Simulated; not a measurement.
# Magnetic state of MnCl2 monolayer from several starts

Wanted: the moments of MnCl2 monolayer and the energy of each order that was tried.

Program: an electronic-structure code. Level of theory: PBE with U = 4 eV on Mn d; plane-wave spin-polarised DFT, collinear, PAW, self-consistent single point; PAW set soft_1. Results are calculated unless marked as measured.

**1. The starting structure**

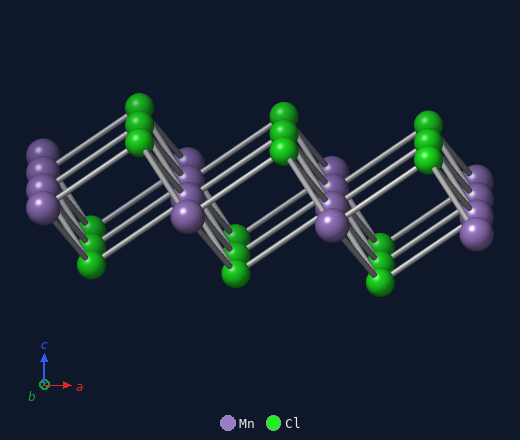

The cell as given, nearly edge on (manganese light purple, chlorine green). 3×3×1 cells are drawn. Some periodic images of atoms are drawn too.

The cell holds 3 atoms: 1 Mn and 2 Cl. Cell: a = 3.686 Å, b = 3.686 Å, c = 17.912 Å, α = 90.0°, β = 90.0°, γ = 120.0°. It derives from MnCl2. one layer cut from the bulk crystal, unrelaxed, 15 A of vacuum. Vacuum lies along c.

**2. Order 1, typed as ferro +**

The density is converged from the given moments; the state reached depends on that start.

All moments start parallel, the simplest order.

Contents of input.yaml:

```yaml
crystal:
  lattice:
    - [3.686, 0.0, 0.0]
    - [-1.843, 3.19217, 0.0]
    - [0.0, 0.0, 17.911667]
  atoms:
    - { symbol: Mn, position: [0.0, 0.0, 0.5], spin: 4.5 }
    - { symbol: Cl, position: [0.666667, 0.333333, 0.581278] }
    - { symbol: Cl, position: [0.333333, 0.666667, 0.418722] }
magnetization:
  spin_polarized: true
kpoints:
  mp_grid: { grid: [8, 8, 1] }
hamiltonian:
  xc: pbe
  hubbard:
    sites: [{ species: Mn, l: d, u_eff: 4.0 }]
    projectors: ortho-atomic
  pseudopotentials: { kind: paw, paw: { folder: soft_1 } }
scf:
  occupations: { method: fermi_dirac, width: 0.05 }
checkpoint:
  write: ground.run
  compress: false
  write_wavefunctions: false
  write_every: 100000
output:
  write_density: true
  write_potential: true
  elf: true
  volumetric_format: npy
```

On the command line:

```sh
> dft run input.yaml --threads 4 --pin off --max-ram 8192MiB --backend cpu --events-out ev --progress --plain --runs-dir out
```

Numbers of over 12 decimals in the logs are rounded to 6 here.

The program printed:

```text
Warning: the atoms were moved onto the symmetric positions of the space group found under crystal.symmetry.tolerance 1.0e-5 (fractional; no operation is sought that the atoms, as they stand in a round, miss by more than twice it, and no atom is moved by as much as it), and the run uses the moved positions. Before a round's move an operation carried an atom to 3.69e-6 Å from where it should land, the largest such dist [...]
Engine: dft, aarch64-unknown-linux-gnu
Pseudopotentials: kind: paw
Pseudopotential: Mn, paw, valence charge 15, recommended cutoff 420 eV (normal), soft_1/Mn.paw
Pseudopotential: Cl, paw, valence charge 7, recommended cutoff 420 eV (normal), soft_1/Cl.paw
Functional definition: PBE
  parameter kappa = 0.804
  parameter beta = 0.066725
  exchange = pbe_x(kappa = kappa, mu = beta*pi^2/3)
  correlation = pbe_c(beta = beta)
Crystal: 3 atoms, lattice volume = 210.755 Å³
Basis set: ecut = 420 eV, 4115 PW (Γ)
Bands: 21, of which v1, the nominal top of the filled ones, is band 15 counted from 1 (14 counted from 0)
Symmetry: 12 space group operations
Space group: P-3m1 (ITA 164), of the structure as read, at distance tolerance 6.0e-5 Å
Magnetic group: BNS 164.85 (UNI 1315), of the structure as read, at distance tolerance 6.0e-5 Å
k-points: 10 of 64
Non-local potential: Mn, projectors of the file, l = 0: 3, l = 1: 2, l = 2: 3, l = 3: 1
Non-local potential: Cl, projectors of the file, l = 0: 2, l = 1: 2, l = 2: 1
PAW form: soft (Blöchl's): semilocal exchange-correlation on the pseudo side does not see the compensation charge
PAW one-centre angular grid: Mn, 590 points (default); XC on 64 Gauss nodes
PAW one-centre angular grid: Cl, 110 points (default); XC on 64 Gauss nodes
Initial density: superposition of atomic densities (neutral atoms: chi_scale 0, normalization atom)
Starting moments: Σ|m| = 4.5 μB on 1 of 3 sites
Initial wavefunctions: pseudopotential atomic-orbital guess
Functional: x = pbe(κ = 0.804, μ = 0.219515), c = pbe(β = 0.066725)
SCF iter   1: F=—  HF=-6060.198350 eV  |F-HF|=—  |Δ(HF+E_count)|=         —  Δρ=1.83e-2 (↑1.83e-2 ↓1.33e-2)  dr2=9.23e-1  dr2_m=2.98e-1  M=5.000 μB ∫|m|=5.000 μB  β_m=1.00  ethr=3.10e-3  ⟨swp⟩=9.6  Hψ=2721  notcnv=0
preconditioner: auto → none  [insulator: Δε(μ)=3.883 eV  Ē_g=11.278 eV  σ=0.050 eV  W_gap=1.00  n_scr=10 (ndim 8)  ℏωp=11.7 eV  f_vac=0.654  D(μ)=0.00/eV (n_scr^D=0)  ε∞_Penn≈2.1]
SCF iter   2: F=—  HF=-6060.202001 eV  |F-HF|=—  |Δ(HF+E_count)|=   3.65e-3  Δρ=5.67e-3 (↑5.48e-3 ↓5.67e-3)  dr2=2.05e-1  dr2_m=7.33e-4  M=5.000 μB ∫|m|=5.000 μB  β_m=1.00  ethr=3.10e-3  ⟨swp⟩=2.6  Hψ=892  notcnv=0  defer=28
SCF iter   3: F=—  HF=-6060.345725 eV  |F-HF|=—  |Δ(HF+E_count)|=   1.44e-1  Δρ=2.45e-3 (↑2.12e-3 ↓2.45e-3)  dr2=2.42e-2  dr2_m=1.40e-4  M=5.000 μB ∫|m|=5.000 μB  β_m=1.00  ethr=7.05e-4  ⟨swp⟩=2.0  Hψ=675  notcnv=0  defer=32
SCF iter   4: F=—  HF=-6060.424704 eV  |F-HF|=—  |Δ(HF+E_count)|=   7.90e-2  Δρ=1.05e-3 (↑1.05e-3 ↓1.05e-3)  dr2=4.89e-3  dr2_m=2.60e-5  M=5.000 μB ∫|m|=5.001 μB  β_m=1.00  ethr=8.36e-5  ⟨swp⟩=2.5  Hψ=716  notcnv=0  defer=32
SCF iter   5: F=—  HF=-6060.458496 eV  |F-HF|=—  |Δ(HF+E_count)|=   3.38e-2  Δρ=1.83e-4 (↑1.83e-4 ↓1.14e-4)  dr2=1.09e-4  dr2_m=9.83e-6  M=5.000 μB ∫|m|=5.001 μB  β_m=1.00  ethr=1.69e-5  ⟨swp⟩=2.2  Hψ=714  notcnv=0  defer=32
SCF iter   6: F=—  HF=-6060.474323 eV  |F-HF|=—  |Δ(HF+E_count)|=   1.58e-2  Δρ=9.70e-5 (↑9.70e-5 ↓6.90e-5)  dr2=1.80e-5  dr2_m=5.66e-6  M=5.000 μB ∫|m|=5.001 μB  β_m=0.30  ethr=3.76e-7  ⟨swp⟩=2.0  Hψ=675  notcnv=0  defer=32
Mixer restart at iter 6: flushing history
spin-set hold released at iteration 6 (site moments contracting): the magnetisation degrees of freedom join the quasi-Newton model from the next iteration; the mixer history was flushed
SCF iter   7: F=—  HF=-6060.482293 eV  |F-HF|=—  |Δ(HF+E_count)|=   7.97e-3  Δρ=8.21e-5 (↑8.21e-5 ↓7.55e-5)  dr2=1.37e-5  dr2_m=7.50e-6  M=5.000 μB ∫|m|=5.001 μB  β_m=0.65  ethr=6.20e-8  ⟨swp⟩=2.5  Hψ=788  notcnv=0  defer=32
SCF iter   8: F=—  HF=-6060.490100 eV  |F-HF|=—  |Δ(HF+E_count)|=   7.81e-3  Δρ=9.68e-5 (↑9.68e-5 ↓2.81e-5)  dr2=2.30e-5  dr2_m=5.77e-6  M=5.000 μB ∫|m|=5.001 μB  β_m=0.58  ethr=4.72e-8  ⟨swp⟩=3.0  Hψ=728  notcnv=0  defer=32
SCF iter   9: F=—  HF=-6060.490096 eV  |F-HF|=—  |Δ(HF+E_count)|=   4.12e-6  Δρ=4.21e-5 (↑2.62e-5 ↓4.21e-5)  dr2=1.10e-5  dr2_m=6.97e-7  M=5.000 μB ∫|m|=5.001 μB  β_m=0.49  ethr=4.72e-8  ⟨swp⟩=2.2  Hψ=695  notcnv=0  defer=32
SCF iter  10: F=—  HF=-6060.490093 eV  |F-HF|=—  |Δ(HF+E_count)|=   2.79e-6  Δρ=1.54e-5 (↑1.43e-5 ↓1.54e-5)  dr2=4.47e-8  dr2_m=4.18e-7  M=5.000 μB ∫|m|=5.001 μB  β_m=0.66  ethr=3.45e-10  ⟨swp⟩=8.4  Hψ=2196  notcnv=0
SCF iter  11: F=-6060.490093 eV  HF=-6060.490093 eV  |F-HF|=5.44e-8  |Δ(HF+E_count)|=   1.99e-7  Δρ=6.19e-6 (↑6.19e-6 ↓3.46e-6)  dr2=6.01e-8  dr2_m=3.68e-8  M=5.000 μB ∫|m|=5.001 μB  ethr=1.54e-10  ⟨swp⟩=3.1  Hψ=1106  notcnv=0
SCF 1 converged in 11 iterations: F = -6060.490093 eV  dr2 = 6.01e-8
  greatest PAW one-centre occupation: 1.000 electrons in one spin orbital (limit 2), on the Mn atom at site 0 (counted from 0), in its partial waves of l = 1
WARN: The output density's exchange-correlation potential varies sharply where the density is thin. Do not read a vacuum level from v_tot or v_xc, or from such a field of the output density. On a cell that repeats whose density bears no net charge and no dipole along the vacuum's axis use v_es (v_loc + v_h of the components); under efield.dipole_correction with no amplitude use v_es + v_field, which holds any externa [...]
SCF converged after 11 iterations
Magnetization: 5.0000 μB (17.0000 up, 12.0000 down)
Absolute magnetization: 5.0007 μB (∫|ρ↑−ρ↓|, with the PAW one-centre terms)
Spin contamination: 0.0074 ħ² per cell (⟨S²⟩ above its minimum at these occupations)
Per-site moments (μB) at R_I (Å): [(4.521752, 1.063602), (0.060479, 1.063602), (0.060479, 1.063602)]
Free energy (F): -6060.490093 eV
Harris-Foulkes:  -6060.490093 eV  (|F-HF|=5.44e-8)
Internal energy: -6060.490093 eV  (E = F + TS)
E sigma→0 (E₀):  -6060.490093 eV
Fermi energy:    -1.648570 eV
--- Per-component energies (eV) ---
  E_band       = -642.158148
  E_kinetic    = 615.687636
  E_local      = -15001.692173  (includes V_loc(G=0)·N_el)
  E_nonlocal   = 531.281484
  E_hartree    = 6976.888633
  E_xc         = -320.515071
  E_vxc        = -367.628590  (∫ρ·V_xc dr)
  E_hubbard    = 0.461807  (on-site DFT+U / exact-exchange correction)
  E_vhub       = -9.533247  (the Hubbard potential's part of the band-sum identity)
  E_paw        = -2651.611052  (= ΣΔE_a)
  E_vpaw       = -364.048452  (= ΣTr[D̂ρ^β])
  E_aug_tail   = 0.000310  (compensation charges beyond the density's cutoff)
  E_ewald      = 3789.008334
  E_smearing   = -0.000000  (= −TS)
  E_closure    = -0.000000  (closes the sum)
  Σ components = -6060.490093   (vs F -6060.490093, Δ=0.00e0)
--- Band table (eV; the first three rows and the last of 20) ---
  k-point 0 ↑: bands = [... 11 lower, -6.1409, -5.0760, -4.6968, -4.6968, -3.6717, -3.6717, 0.7143, 2.3477, ... 2 higher]
  k-point 1 ↑: bands = [... 11 lower, -6.2869, -4.9993, -4.9488, -4.7662, -4.0435, -3.7305, 1.1782, 2.8983, ... 2 higher]
  k-point 2 ↑: bands = [... 11 lower, -6.5775, -5.5002, -5.1330, -5.0224, -4.3183, -3.8009, 1.9436, 3.2504, ... 2 higher]
  k-point 9 ↓: bands = [... 11 lower, -5.2845, 0.9195, 1.1937, 1.2104, 1.4481, 1.5433, 3.7090, 4.7676, ... 2 higher]
Occupation matrices written to <dir>
```

Run time: 3.7 s. Hardware: 4 threads of Arm Neoverse V1, shared host; peak memory 0.5 GiB.

The column dr2 measures how far the density is from self-consistency, as an energy; F and HF (Harris–Foulkes) agree once it is small.

Site moment by atom:

| atom | site moment (μB) |
| --- | --- |
| Mn1 | 4.52 |
| Cl2 | 0.06 |
| Cl3 | 0.06 |

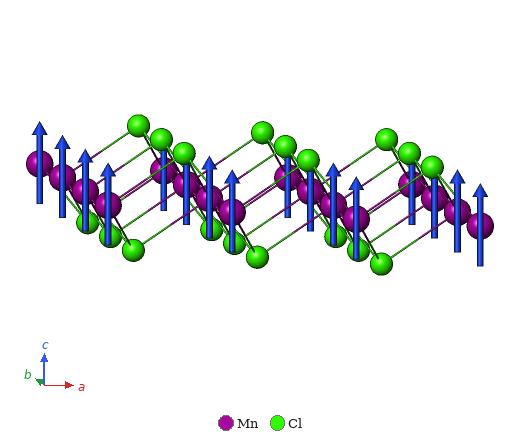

Site moment as arrows, the longest 4.52 μB. Up and down stand for the sign. Arrows give size and sign along the axis of quantisation, drawn up and down the page. 3×3×1 cells are drawn. Some periodic images of atoms are drawn too.

The run ends ferromagnetic, with moments up to 4.52 μB.

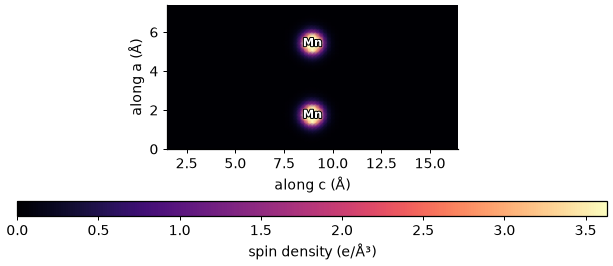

Spin density in the ca plane at fractional y = 0.000, with atoms of Mn within 0.2 Å of it. The map starts off the cell's origin, so that atoms lie inside it. The far vacuum is left out of the map.

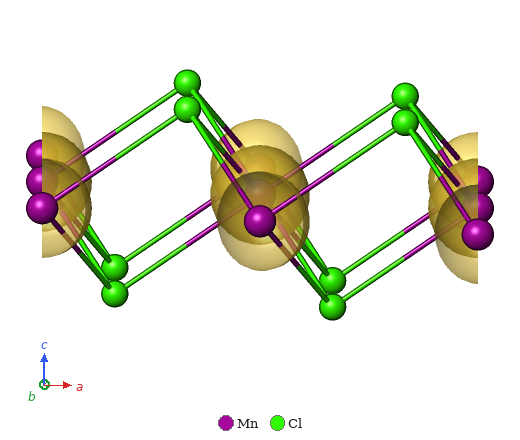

Surface of spin density = 0.64 e/Å³, which holds about 70 % of the integral of its size. 2×2×1 cells are drawn.

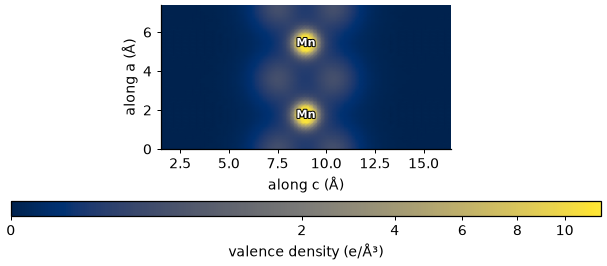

Valence density in the ca plane at fractional y = 0.000, with atoms of Mn within 0.2 Å of it. It is the smooth field of the valence electrons, not physical close to the nuclei. The map starts off the cell's origin, so that atoms lie inside it. The colour scale is stretched toward low values. The far vacuum is left out of the map.

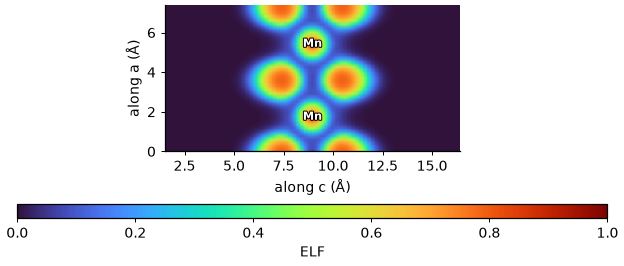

ELF in the ca plane at fractional y = 0.000, with atoms of Mn within 0.2 Å of it. It is the smooth field of the valence electrons, not physical close to the nuclei. The map starts off the cell's origin, so that atoms lie inside it. The far vacuum is left out of the map.

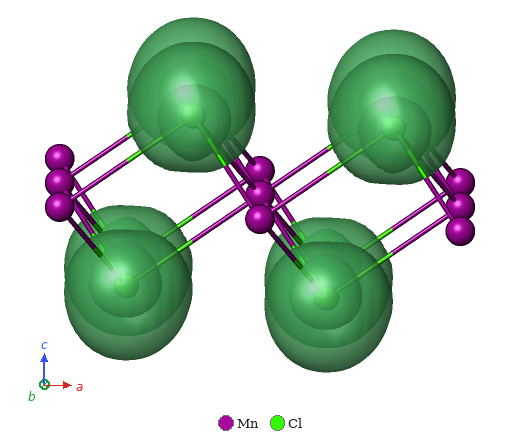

Surface of ELF = 0.82. 2×2×1 cells are drawn.

(Continued in part 2 of 2.)

[Logs and program files are shortened in this print: banners, set-up blocks, solver, clock and traceback lines can be left out without a mark of their own.]

[Logs are printed without paths, hosts, clocks, repeated set-up lines and the standing remarks that a program may print on its own settings, such as how far it seeks lower states.]

[Hosts, paths, dates, database ids (printed as entryN), source tags and the programs' standing remarks are cut or masked in the printed files.]

[Where a cell is said to come from a database of computed structures, the database is the Materials Project.]
